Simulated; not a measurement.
# Run report: BH, single-point calculation

The run: single-point calculation of BH. Method and program: rPW86-PBE/def2-SVP, RKS, dispersion rVV10.

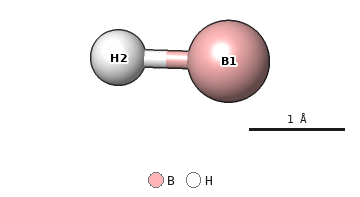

*The structure as given in the input (ball-and-stick view, seen at an oblique angle; atoms are numbered from 1 in the order of the input).*

Bond lengths as drawn: B–H 1.17 Å.

The input
```yaml
crystal:
  periodic: [false, false, false]
  atoms:
    - symbol: B
      position_ang: [-0.629470, 0.612780, -0.887290]
    - symbol: H
      position_ang: [-1.772370, 0.596840, -0.654620]
basis:
  gaussian:
    orbitals: def2-SVP
    ghost_atoms: [{symbol: S, position_ang: [0.726490, 0.101590, 0.500330]}, {symbol: H, position_ang: [1.650220, -0.645130, -0.126010]}, {symbol: H, position_ang: [0.636440, -0.973940, 1.560030]}]
total_charge: 0
hamiltonian: {xc: {name: rPW86-PBE}, dispersion: rvv10}
```

Machine: 1 thread of Intel Xeon @ 2.70GHz, 189 GiB of memory available, shared host.

Command:
```bash
dft run molecule.yaml --threads 1 --pin off --max-ram 2610MiB --events-out events.jsonl --progress --plain --runs-dir runs
```

Log
```
Functional definition: rPW86-PBE+rVV10
  name "rPW86-PBE+rVV10"
  exchange = rpw86_x
  correlation = pbe_c + rvv10(6.3, 0.0093)
430 factors; their error is unknown
mean field evaluation 1: about -688.1167 eV, gradient 8.3e0 eV
mean field evaluation 2: about -688.3802 eV, gradient 3.8e0 eV
mean field evaluation 4: about -688.4541 eV, gradient 7.9e-2 eV
mean field evaluation 8: about -688.4464 eV, gradient 5.9e-4 eV
mean field -688.44636005 eV, -25.2999370861 hartree, gradient 5.5e-5 eV, S^2 0.000000; 0 other end points of the search recorded, 0 dependent functions left out
reference -688.44643332 eV, -25.2999397787 hartree; 3, 3 occupied and 44, 44 virtual orbitals, 430 factors
Total energy: -688.44643332 eV, -25.2999397787 hartree
```

Summary

- outcome: converged
- total energy: −25.299940 hartree
- basis functions: 47
- SCF solution under orbital rotations: stable
- wall time: 1.4 s
- peak memory: 0.12 GiB
